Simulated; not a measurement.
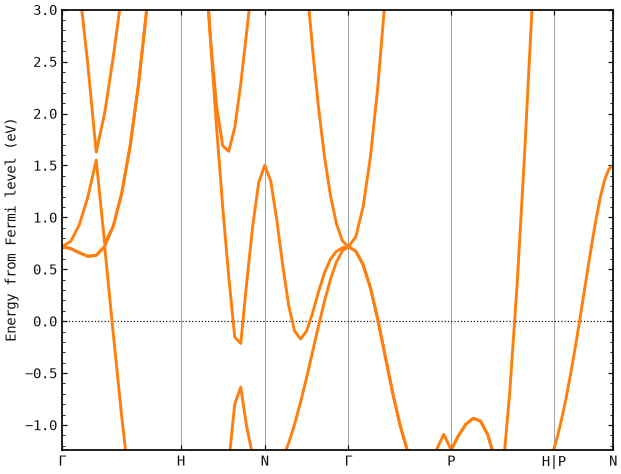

Band structure. Energies are counted from the Fermi level.

**What lattice type does the k path imply?**

A body-centred cubic lattice: the path Γ–H–N–Γ–P–H|P–N runs through the special points of its Brillouin zone.

System: Ta, space group Im-3m, 1 atom in the cell, bcc type.

```cif
data_structure
_symmetry_space_group_name_H-M 'Im-3m'
_symmetry_Int_Tables_number 229
_cell_length_a 3.3189
_cell_length_b 3.3189
_cell_length_c 3.3189
_cell_angle_alpha 90.000
_cell_angle_beta 90.000
_cell_angle_gamma 90.000
_cell_volume 36.56
loop_
_atom_site_label
_atom_site_type_symbol
_atom_site_symmetry_multiplicity
_atom_site_Wyckoff_symbol
_atom_site_fract_x
_atom_site_fract_y
_atom_site_fract_z
_atom_site_occupancy
Ta1 Ta 2 a 0.00000 0.00000 0.00000 1
```

Computed with an electronic-structure code: DFT PBE, scalar-relativistic, plane waves, PAW, no spin polarisation, 18×18×18 k mesh, 600 eV cutoff, Gaussian smearing of 0.05 eV.

**Does this material conduct, going by its bands?**

A metal: 2 bands cross the Fermi level along this path.

**On which lines of the path do bands cross the Fermi level?**

Bands cross the Fermi level on every line of the path.

Spin-orbit coupling is left out, which matters for Ta.

Timing: a run of the PBE single point behind this needed 6.9 s of wall time on 2 threads (processor not recorded). The program was a development build.
